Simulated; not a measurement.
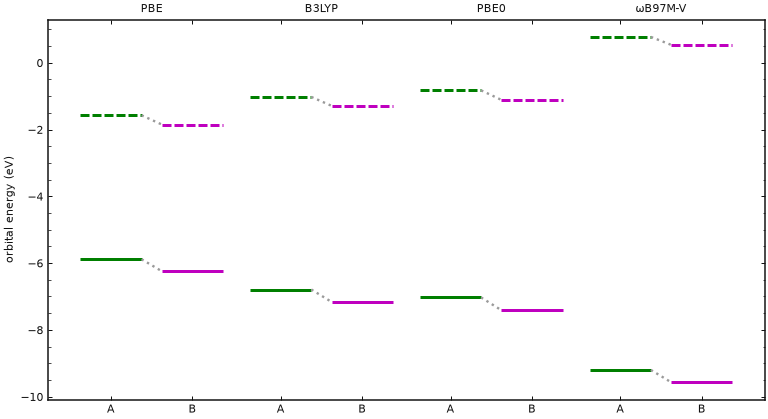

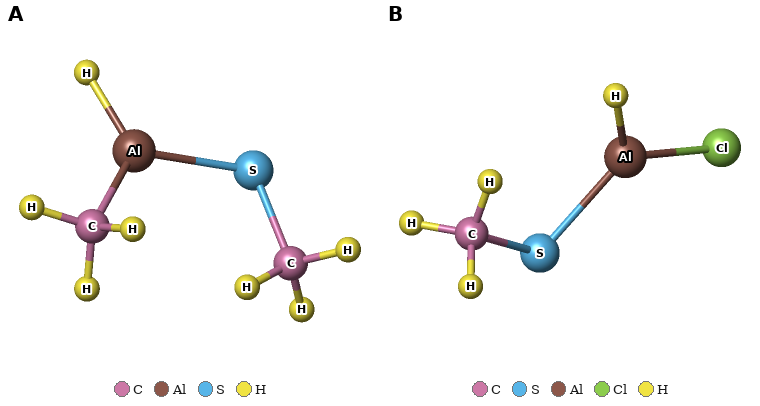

One change: A, C₂H₇AlS (SMILES [CH3][AlH][S]C), becomes B, CH₄AlClS (SMILES C[S][AlH][Cl]). CH₃ on Al is replaced by Cl. HOMO (solid) and LUMO (dashed) computed in def2-TZVPP at PBE0-D4/def2-TZVP geometries, both minima by their frequencies, gas phase. Empty levels above zero depend strongly on the basis.

**What does the change do to HOMO and LUMO?**

PBE: the HOMO falls by 0.36 eV, the LUMO falls by 0.28 eV, and the separation goes from 4.31 to 4.39 eV. B3LYP: the HOMO falls by 0.37 eV, the LUMO falls by 0.27 eV, and the separation goes from 5.77 to 5.87 eV. PBE0: the HOMO falls by 0.39 eV, the LUMO falls by 0.29 eV, and the separation goes from 6.20 to 6.30 eV. ωB97M-V: the HOMO falls by 0.37 eV, the LUMO falls by 0.24 eV, and the separation goes from 9.97 to 10.11 eV.

**Do the functionals agree on the effect?**

They agree on the direction for both levels; the HOMO shift lies between −0.39 and −0.36 eV and the LUMO shift between −0.29 and −0.24 eV, while the separations themselves differ by up to 5.7 eV between functionals.

Caveats: one conformer of each flexible molecule.
